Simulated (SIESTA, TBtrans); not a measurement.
# Green-function transport: 9 atomic layers of InP(001), P-terminated, between Au(100) leads (relaxed at zero bias, lead layers held), part 2 of 3

Aim: how much does the transmission of 9 atomic layers of InP(001), P-terminated, between Au(100) leads (relaxed at zero bias, lead layers held) hang on the level of theory, and what does each level cost? The current runs along the third cell vector; the first and last atoms are layers of the leads.

SIESTA 5.4.2 and TBtrans 5.4.2; PBE, numerical atomic orbitals (DZP), PseudoDojo norm-conserving files converted to PSML; other levels are named step by step (the session's first sound run).

So far. Step 2 (Relaxation with the leads held): The path lists 6 of the run's 7 geometries; the energy of the last one is missing from the table. From the first geometry to the last the energy changes by -0.489 eV. Step 3 (The electrode): SIESTA lists orbital radii in bohr. The longest on the lead's atoms, 6.13 bohr, is 3.24 Å, so two such orbitals overlap up to 6.49 Å; the nearest atoms of layers two apart are 10.63 Å apart.

### 4. Self-consistent junction, 0 V, case PBE, DZP, periodic

This step: PBE, numerical atomic orbitals (DZP), PseudoDojo norm-conserving files converted to PSML; periodic run of the junction (SIESTA 5.4.2).

System of this step: 9 atomic layers of InP(001), P-terminated, between Au(100) leads as built, then relaxed. The cell holds 35 atoms: 26 Au, 5 P and 4 In. Cell: a = 4.170 Å, b = 4.170 Å, c = 39.848 Å, α = 90.0°, β = 90.0°, γ = 90.0°. Regions: left electrode layer, 8 atoms (8 Au); scattering region, 19 atoms (10 Au, 5 P and 4 In); right electrode layer, 8 atoms (8 Au). The structure's axis is c.

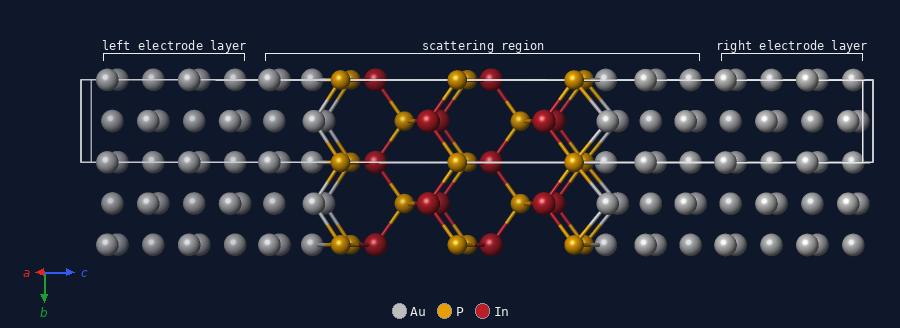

The cell of this step (gold light grey, phosphorus orange, indium red). 1×2×1 cells are drawn. Some periodic images of atoms are drawn too.

The junction runs as a periodic cell, and its Hamiltonian is saved for the transmission.

DEV.fdf

```
SystemLabel DEV
NumberOfAtoms 35
NumberOfSpecies 3
%block ChemicalSpeciesLabel
  1 79 Au
  2 15 P
  3 49 In
%endblock ChemicalSpeciesLabel
LatticeConstant 1.0 Ang
%block LatticeVectors
  4.170000 0.000000 0.000000
  0.000000 4.170000 0.000000
  0.000000 0.000000 39.847819
%endblock LatticeVectors
AtomicCoordinatesFormat Ang
%block AtomicCoordinatesAndAtomicSpecies
  0.000000 0.000000 1.042500 1
  2.085000 2.085000 1.042500 1
  2.085000 0.000000 3.127500 1
  0.000000 2.085000 3.127500 1
  0.000000 0.000000 5.212500 1
  2.085000 2.085000 5.212500 1
  2.085000 0.000000 7.297500 1
  0.000000 2.085000 7.297500 1
  -0.000000 -0.000000 9.302260 1
  2.085000 2.085000 9.295544 1
  2.085000 0.000000 11.224346 1
  -0.000000 2.085000 11.570756 1
  -0.000000 -0.000000 12.930430 2
  2.085000 -0.000000 14.463273 3
  2.085000 2.085000 15.924204 2
  0.000000 2.085000 17.406668 3
  -0.000000 0.000000 18.881351 2
  2.085000 0.000000 20.356115 3
  2.085000 2.085000 21.838875 2
  0.000000 2.085000 23.300274 3
  0.000000 0.000000 24.834393 2
  2.085000 0.000000 26.192923 1
  -0.000000 2.085000 26.544740 1
  -0.000000 -0.000000 28.477034 1
  2.085000 2.085000 28.485311 1
  2.085000 -0.000000 30.512710 1
  0.000000 2.085000 30.516744 1
  0.000000 0.000000 32.550319 1
  2.085000 2.085000 32.550319 1
  2.085000 0.000000 34.635319 1
  0.000000 2.085000 34.635319 1
  0.000000 0.000000 36.720319 1
  2.085000 2.085000 36.720319 1
  2.085000 0.000000 38.805319 1
  0.000000 2.085000 38.805319 1
%endblock AtomicCoordinatesAndAtomicSpecies
XC.Functional GGA
XC.Authors PBE
PAO.BasisSize DZP
PAO.EnergyShift 0.01 Ry
PAO.SplitNorm 0.15
Mesh.Cutoff 300 Ry
ElectronicTemperature 300 K
Spin non-polarized
MaxSCFIterations 200
SCF.MustConverge true
SCF.DM.Tolerance 0.0001
SCF.H.Tolerance 0.001 eV
SCF.Mixer.Method Pulay
SCF.Mixer.Weight 0.05
SCF.Mixer.History 10
WriteMullikenPop 1
%block kgrid.MonkhorstPack
  6 0 0 0.0
  0 6 0 0.0
  0 0 2 0.0
%endblock kgrid.MonkhorstPack
%block TS.Elecs
  Left
  Right
%endblock TS.Elecs
%block TS.Elec.Left
  HS ELEC.TSHS
  DM-init bulk
  chemical-potential Left
  semi-inf-direction -A3
  electrode-position 1
  bulk true
  Eta 0.0001 eV
  Out-of-core true
  tbt.Out-of-core false
%endblock TS.Elec.Left
%block TS.Elec.Right
  HS ELEC.TSHS
  DM-init bulk
  chemical-potential Right
  semi-inf-direction +A3
  electrode-position end -1
  bulk true
  Eta 0.0001 eV
  Out-of-core true
  tbt.Out-of-core false
%endblock TS.Elec.Right
%block TS.ChemPots
  Left
  Right
%endblock TS.ChemPots
%block TS.ChemPot.Left
  mu V/2
  contour.eq
    begin
      C-Left
      T-Left
    end
%endblock TS.ChemPot.Left
%block TS.Contour.C-Left
  part circle
  from -130.0 eV + V/2 to -10 kT + V/2
  points 40
  method g-legendre
%endblock TS.Contour.C-Left
%block TS.Contour.T-Left
  part tail
  from prev to inf
  points 10
  method g-fermi
%endblock TS.Contour.T-Left
%block TS.ChemPot.Right
  mu -V/2
  contour.eq
    begin
      C-Right
      T-Right
    end
%endblock TS.ChemPot.Right
%block TS.Contour.C-Right
  part circle
  from -130.0 eV - V/2 to -10 kT - V/2
  points 40
  method g-legendre
%endblock TS.Contour.C-Right
%block TS.Contour.T-Right
  part tail
  from prev to inf
  points 10
  method g-fermi
%endblock TS.Contour.T-Right
TS.Elecs.Neglect.Principal true
TS.Contours.Eq.Pole 2.5 eV
%block TS.Contours.nEq
  neq
%endblock TS.Contours.nEq
%block TS.Contour.nEq.neq
  part line
  from -|V|/2 - 5 kT to |V|/2 + 5 kT
  delta 0.02 eV
  method mid-rule
%endblock TS.Contour.nEq.neq
Diag.ParallelOverK true
SaveElectrostaticPotential true
DM.UseSaveDM true
SolutionMethod diagon
TS.HS.Save true
```

The run is started by

```
$ OMP_NUM_THREADS=1 mpirun -n 8 siesta DEV.fdf > periodic.scf0.out
```

What it wrote:

```text
[set-up: chosen lines alone; mixer, timer, moment and ruler lines and repeats of a warning are left out throughout]
                           *  WELCOME TO SIESTA  *
reinit: Reading from file DEV.fdf
reinit: System Label: DEV
Semicore shell(s) with  8 electrons included in the valence for Au
Semicore shell(s) with 10 electrons included in the valence for In
# WARNING: This information might be incomplete!
siesta: System type = bulk
initatomlists: Number of atoms, orbitals, and projectors:     35   631   812
redata: Spin configuration                          = none
redata: Mesh Cutoff                                 =   300.0000 Ry
redata: Max. number of SCF Iter                     =      200
Total number of electrons:   571.000000
siesta: k-grid: Number of k-points = 46
Attempting to read DM from file... Failed...
InitMesh: MESH = 48 x 48 x 432 = 995328
InitMesh: Mesh cutoff (required, used) =   300.000   324.833 Ry
[...]
iscf     Eharris(eV)        E_KS(eV)     FreeEng(eV)     dDmax    Ef(eV) dHmax(eV)
   scf:    1  -104903.179588  -110288.435096  -110288.502229  1.726329 -0.256089357.081618
   scf:    2   214042.858279   -13548.048211   -13548.100642 21.152352  0.613756**********
   scf:    3  -105518.720264  -112636.644460  -112636.679030 21.376848 -0.993674131.648370
   scf:    4  -112937.177198  -112925.860206  -112925.890387  0.459642 -1.048031 20.622901
   scf:    5  -112888.328307  -112921.393892  -112921.417945  0.120067 -1.106132 32.265871
   scf:    6  -112958.504729  -112946.521616  -112946.547673  0.130008 -1.217369 10.344467
   scf:    7  -113005.544104  -112980.968602  -112980.985284  0.354979 -1.707342  7.811355
   scf:    8  -112992.025049  -112987.293372  -112987.310393  0.140690 -1.889661  3.456165
   scf:    9  -112987.889629  -112988.682089  -112988.701380  0.150444 -2.097098  5.865035
   scf:   10  -112989.948928  -112989.508002  -112989.526715  0.052686 -2.120415  2.903002
   scf:   11  -112989.770368  -112989.770303  -112989.787189  0.020294 -2.133774  0.988712
   scf:   12  -112989.640587  -112989.737487  -112989.753738  0.013656 -2.156589  1.475926
   scf:   13  -112989.781698  -112989.798852  -112989.816043  0.014213 -2.164841  0.477484
   scf:   14  -112989.797112  -112989.803555  -112989.820981  0.004159 -2.169627  0.441846
   scf:   15  -112989.811195  -112989.810166  -112989.827453  0.003864 -2.177290  0.201838
   scf:   16  -112989.814216  -112989.812357  -112989.829734  0.002048 -2.182484  0.092246
   scf:   17  -112989.813716  -112989.813488  -112989.830987  0.002466 -2.188833  0.164767
   scf:   18  -112989.815120  -112989.814554  -112989.831975  0.000974 -2.191997  0.034187
   scf:   19  -112989.814731  -112989.814673  -112989.832065  0.000736 -2.195100  0.033490
   scf:   20  -112989.814770  -112989.814737  -112989.832144  0.000567 -2.195991  0.018689
   scf:   21  -112989.814895  -112989.814824  -112989.832222  0.000686 -2.196420  0.010754
   scf:   22  -112989.814878  -112989.814852  -112989.832244  0.000431 -2.196604  0.009891
   scf:   23  -112989.814888  -112989.814870  -112989.832259  0.000334 -2.197305  0.008615
   scf:   24  -112989.814888  -112989.814879  -112989.832267  0.000230 -2.197845  0.008029
   scf:   25  -112989.814895  -112989.814888  -112989.832275  0.000314 -2.198276  0.006352
   scf:   26  -112989.814902  -112989.814896  -112989.832278  0.000329 -2.198480  0.002630
   scf:   27  -112989.814895  -112989.814895  -112989.832279  0.000031 -2.198566  0.002425
   scf:   28  -112989.814895  -112989.814895  -112989.832279  0.000047 -2.198597  0.001061
   scf:   29  -112989.814894  -112989.814895  -112989.832279  0.000022 -2.198647  0.000664
SCF Convergence by DM+H criterion
max |DM_out - DM_in|         :     0.0000215641
max |H_out - H_in|      (eV) :     0.0006639414
SCF cycle converged after 29 iterations
[...]
siesta: E_KS(eV) =          -112989.8149
[...]
Max    0.416452    constrained
[...]
siesta: Final energy (eV):
siesta:  Band Struct. =  -17605.120999
siesta:       Kinetic =   34930.469379
siesta:       Hartree =  221268.037251
siesta:         Edftu =       0.000000
siesta:       Eso     =       0.000000
siesta:    Ext. field =       0.000000
siesta:         Exch. =  -19643.737859
siesta:         Corr. =   -1233.976219
siesta:     Bulk bias =       0.000000
siesta:   Exch.-corr. =  -20877.714077
siesta:  Ion-electron = -480292.041633
siesta:       Ion-ion =  131981.434185
siesta:       Ekinion =       0.000000
siesta: D3 dispersion =       0.000000
siesta:         Total = -112989.814895
siesta:         Fermi =      -2.198647
[...]
WARNING: BASIS_ENTHALPY and BASIS_HARRIS_ENTHALPY files are deprecated. They will be removed in future releases.
[...]
Job completed
Job completed
```

Wall time 3.6 min (8 MPI ranks of Arm Neoverse V1, shared host); peak memory 2.4 GiB.

Numbers from this step:

| Item | Value |
| --- | --- |
| free energy | -112989.8323 eV |
| Fermi energy | -2.199 eV |
| orbitals | 631 |
| lead step | -0.03585 eV |

This run is periodic; the leads' self-energies come in only at the next step. Counted from each run's Fermi level, the end layer's on-site energies lie 0.036 eV from those of the bulk electrode, a small step on average.

### 5. T(E) at 0 V, case PBE, DZP, periodic

This step: PBE, numerical atomic orbitals (DZP), PseudoDojo norm-conserving files converted to PSML; Hamiltonian of the periodic cell between leads' self-energies (TBtrans 5.4.2).

T(E) comes from the Green function of the saved Hamiltonian with both leads attached, energy by energy.

TBT.fdf

```
TS.Voltage 0 eV
TBT.HS DEV.TSHS
%block TBT.k
  12 0 0 0.0
  0 12 0 0.0
  0 0 1 0.0
%endblock TBT.k
%block TBT.Contour.line
  from -1.02 eV to 1.02 eV
  delta 0.04 eV
  method mid-rule
%endblock TBT.Contour.line
TBT.T.Bulk true
TBT.DOS.Gf true
TBT.T.Eig 0
TBT.Elecs.Eta 0.0001 eV
%include DEV.fdf
```

The run is started by

```
$ OMP_NUM_THREADS=1 mpirun -n 8 tbtrans TBT.fdf > periodic.tbt0.out
```

What it wrote:

```text
[set-up: chosen lines alone; mixer, timer, moment and ruler lines and repeats of a warning are left out throughout]
                           *  WELCOME TO TBtrans  *
reinit: Reading from file TBT.fdf
reinit: System Label: DEV
tbt: Number of transport k-points = 74
tbt: Electronic temperature (reference)             =  300.0000 K
tbt: No applied bias
tbt:           >> Electrodes <<
tbt: >> Left
tbt:   Chemical shift                               =    0.000000 eV
tbt:   Electronic temperature                       =  300.000000 K
tbt:   Electrode self-energy imaginary Eta          =  0.1000E-03 eV
tbt: >> Right
tbt:   Chemical shift                               =    0.000000 eV
tbt:   Electronic temperature                       =  300.000000 K
tbt:   Electrode self-energy imaginary Eta          =  0.1000E-03 eV
ts:              >> TBtrans contour <<
 Left principal cell is perfect!
 Right principal cell is perfect!
Region (19): [A]-device
  [ 9 -- 27 ]
  [ 1 -- 8 ]
  [ 9 -- 14 ]
  [ 28 -- 35 ]
  [ 21 -- 27 ]
Region (4): [TRI] device region
tbt: [memory] sum of electrode and sparse: 10.810 MB
tbt: Estimated file size of DEV.TBT.nc: 9.137 MB
[...]
Currents (ensure entire Fermi function window):
Left -> Right, V [V] / I [A]:  0.00000     V /  0.00000     A
Left -> Right, V [V] / P [W]:  0.00000     V /  0.00000     W
```

Run time: 3.3 min. Hardware: 8 MPI ranks; peak memory 0.42 GiB.

Numbers from this step:

```yaml
transmission_at_the_fermi_level: 0.04745
open_channels_of_the_lead: 1.923
conductance: 0.04714 G₀
conductance_per_area: 2.10e13 S/m²
```

One spin. The transmission by energy, zero at the Fermi level:

| energy (eV) | transmission |
| --- | --- |
| -1.000 | 0.131 |
| -0.880 | 0.0696 |
| -0.760 | 0.0335 |
| -0.640 | 0.0353 |
| -0.520 | 0.0582 |
| -0.480 | 0.0833 |
| -0.400 | 0.0726 |
| -0.280 | 0.0631 |
| -0.160 | 0.0463 |
| -0.040 | 0.0427 |
| 0.000 | 0.0474 |
| 0.040 | 0.0518 |
| 0.160 | 0.0510 |
| 0.280 | 0.0621 |
| 0.400 | 0.0696 |
| 0.520 | 0.0856 |
| 0.640 | 0.110 |
| 0.760 | 0.126 |
| 0.880 | 0.138 |
| 1.000 | 0.168 |

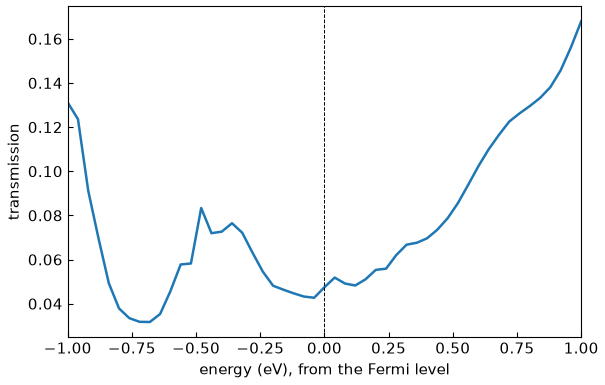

Transmission against energy.

At the mean Fermi level; k in fractions of b1, b2. Transmission by k, the first 40 of 74 rows:

| k1 | k2 | weight | t |
| --- | --- | --- | --- |
| -0.4167 | 0 | 0.01389 | 0.1427 |
| -0.3333 | 0 | 0.01389 | 0.1395 |
| -0.25 | 0 | 0.01389 | 0.1277 |
| -0.1667 | 0 | 0.01389 | 0.1108 |
| -0.08333 | 0 | 0.01389 | 0.3309 |
| 0 | 0 | 0.006944 | 0.7895 |
| 0.5 | 0 | 0.006944 | 0.1662 |
| -0.4167 | 0.08333 | 0.01389 | 0.03859 |
| -0.3333 | 0.08333 | 0.01389 | 0.02971 |
| -0.25 | 0.08333 | 0.01389 | 0.1135 |
| -0.1667 | 0.08333 | 0.01389 | 0.03148 |
| -0.08333 | 0.08333 | 0.01389 | 0.06703 |
| 0 | 0.08333 | 0.01389 | 0.3279 |
| 0.08333 | 0.08333 | 0.01389 | 0.06703 |
| 0.1667 | 0.08333 | 0.01389 | 0.03148 |
| 0.25 | 0.08333 | 0.01389 | 0.1135 |
| 0.3333 | 0.08333 | 0.01389 | 0.02971 |
| 0.4167 | 0.08333 | 0.01389 | 0.03859 |
| 0.5 | 0.08333 | 0.01389 | 0.04195 |
| -0.4167 | 0.1667 | 0.01389 | 0.001783 |
| -0.3333 | 0.1667 | 0.01389 | 0.003138 |
| -0.25 | 0.1667 | 0.01389 | 0.007621 |
| -0.1667 | 0.1667 | 0.01389 | 0.01236 |
| -0.08333 | 0.1667 | 0.01389 | 0.03177 |
| 0 | 0.1667 | 0.01389 | 0.1106 |
| 0.08333 | 0.1667 | 0.01389 | 0.03177 |
| 0.1667 | 0.1667 | 0.01389 | 0.01236 |
| 0.25 | 0.1667 | 0.01389 | 0.007621 |
| 0.3333 | 0.1667 | 0.01389 | 0.003138 |
| 0.4167 | 0.1667 | 0.01389 | 0.001783 |
| 0.5 | 0.1667 | 0.01389 | 0.002769 |
| -0.4167 | 0.25 | 0.01389 | 0.001846 |
| -0.3333 | 0.25 | 0.01389 | 0.00106 |
| -0.25 | 0.25 | 0.01389 | 9.67e-4 |
| -0.1667 | 0.25 | 0.01389 | 0.007556 |
| -0.08333 | 0.25 | 0.01389 | 0.09862 |
| 0 | 0.25 | 0.01389 | 0.1267 |
| 0.08333 | 0.25 | 0.01389 | 0.09862 |
| 0.1667 | 0.25 | 0.01389 | 0.007556 |
| 0.25 | 0.25 | 0.01389 | 9.67e-4 |

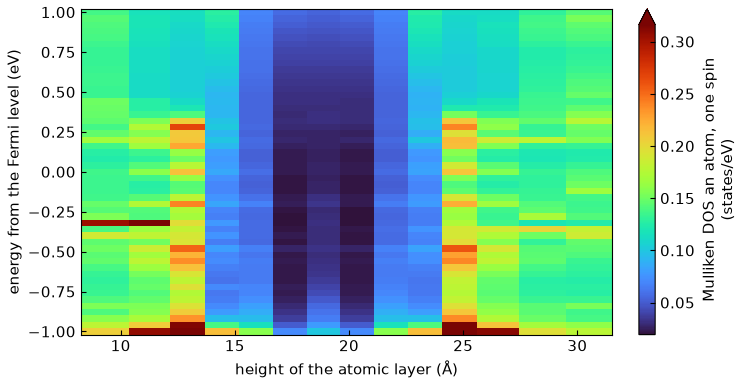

Mulliken DOS an atom, one spin over height of the atomic layer and energy from the Fermi level.

One spin. The open channels of the lead by energy, zero at the Fermi level:

| energy (eV) | open channels of the lead |
| --- | --- |
| -1.000 | 1.62 |
| -0.880 | 1.56 |
| -0.760 | 1.62 |
| -0.640 | 1.70 |
| -0.520 | 1.76 |
| -0.400 | 1.78 |
| -0.280 | 1.81 |
| -0.160 | 1.81 |
| -0.040 | 1.92 |
| 0.000 | 1.92 |
| 0.040 | 1.92 |
| 0.160 | 1.92 |
| 0.280 | 1.92 |
| 0.400 | 1.98 |
| 0.520 | 1.92 |
| 0.640 | 1.98 |
| 0.760 | 2.01 |
| 0.880 | 2.06 |
| 1.000 | 2.15 |

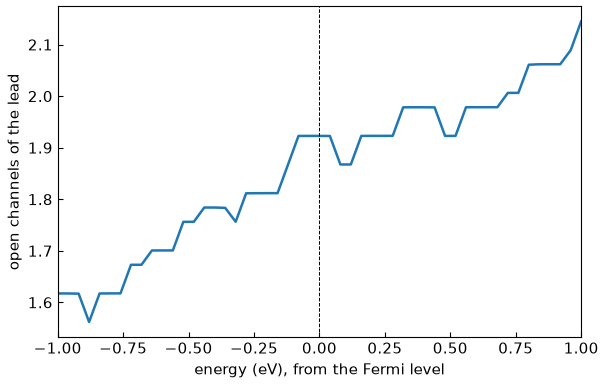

Open channels of the lead against energy.

The density of states, device has structure finer than the step of the table below, so its rows give means over 0.1 eV, whole bins alone (the curve runs from -1 to 1 eV). Peaks (eV: height): -0.48: 2.52, -0.32: 2.78, -0.20: 2.37, 0.00: 2.23, 0.20: 2.55, 0.28: 2.41.

One spin; device region. Table of density of states, device by energy, zero at the Fermi level; means over each step:

| energy (eV) | density of states, device (states/eV) |
| --- | --- |
| -0.9 | 2.55 |
| -0.8 | 2.18 |
| -0.7 | 2.07 |
| -0.6 | 2.24 |
| -0.5 | 2.38 |
| -0.4 | 2.41 |
| -0.3 | 2.40 |
| -0.2 | 2.20 |
| -0.1 | 1.99 |
| 0.0 | 2.09 |
| 0.1 | 1.97 |
| 0.2 | 2.36 |
| 0.3 | 2.32 |
| 0.4 | 2.01 |
| 0.5 | 1.87 |
| 0.6 | 1.86 |
| 0.7 | 1.88 |
| 0.8 | 1.94 |
| 0.9 | 2.04 |

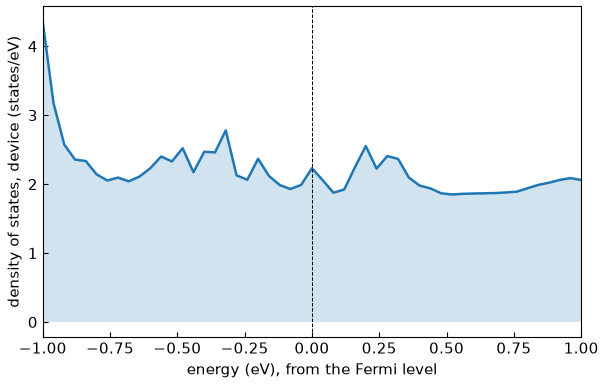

Density of states, device against energy.

The conductance is 0.0471 G0. By hand: With G0 = 2e²/h = 77.48 µS, G = 0.0471 × 77.48 µS = 3.65 µS, a resistance of 274 kΩ a cell. Per area that is a resistance of 0.0476 Ω µm². The largest transmission lies at normal incidence, 0.79.

### 6. Self-consistent junction, 0 V, case basis SZP

This step: PBE, numerical atomic orbitals (SZP), PseudoDojo norm-conserving files converted to PSML; periodic run of the junction (SIESTA 5.4.2).

Changed here: basis SZP. A smaller basis is cheaper as a rule and a larger one more complete; the conductance shows what that is worth. The electrode was run again at this level first.

DEV.fdf, as its differences from that of step 4:

```diff
@@ -54,3 +54,3 @@
 XC.Authors PBE
-PAO.BasisSize DZP
+PAO.BasisSize SZP
 PAO.EnergyShift 0.01 Ry
```

The run is started by

```
$ OMP_NUM_THREADS=1 mpirun -n 8 siesta DEV.fdf > szp.scf0.out
```

What it wrote:

```text
[...]
initatomlists: Number of atoms, orbitals, and projectors:     35   439   812
siesta: k-grid: Number of k-points = 46
Attempting to read DM from file... Failed...
InitMesh: MESH = 48 x 48 x 432 = 995328
[...]
iscf     Eharris(eV)        E_KS(eV)     FreeEng(eV)     dDmax    Ef(eV) dHmax(eV)
[...]
scf:   27  -112976.400544  -112976.400541  -112976.419217  0.000079 -2.201930  0.001642
   scf:   28  -112976.400543  -112976.400542  -112976.419217  0.000026 -2.201952  0.001349
   scf:   29  -112976.400543  -112976.400542  -112976.419217  0.000031 -2.201931  0.001186
   scf:   30  -112976.400541  -112976.400542  -112976.419217  0.000043 -2.202071  0.000415
[...]
SCF Convergence by DM+H criterion
max |DM_out - DM_in|         :     0.0000426509
max |H_out - H_in|      (eV) :     0.0004146179
SCF cycle converged after 30 iterations
siesta:         Total = -112976.400542
siesta:         Fermi =      -2.202071
Job completed
```

Elapsed: 89 s, on 8 MPI ranks; peak memory 2 GiB.

This step gave:

- free energy: -112976.4192 eV
- Fermi energy: -2.202 eV
- orbitals: 439
- lead step: -0.02965 eV

Counted from each run's Fermi level, the end layer's on-site energies lie 0.030 eV from those of the bulk electrode, a small step on average. The largest force on an atom between the electrode layers is 0.66 eV/Å.

(Part 2 of 3 ends here.)

[Logs are printed without paths, hosts, clocks, repeated set-up lines and the standing remarks that a program may print on its own settings, such as how far it seeks lower states.]

[Hosts, paths, dates, database ids (printed as entryN), source tags and the programs' standing remarks are cut or masked in the printed files.]

[The hand estimate by Mott's formula is printed only where it lies within 25 % of the full integral.]
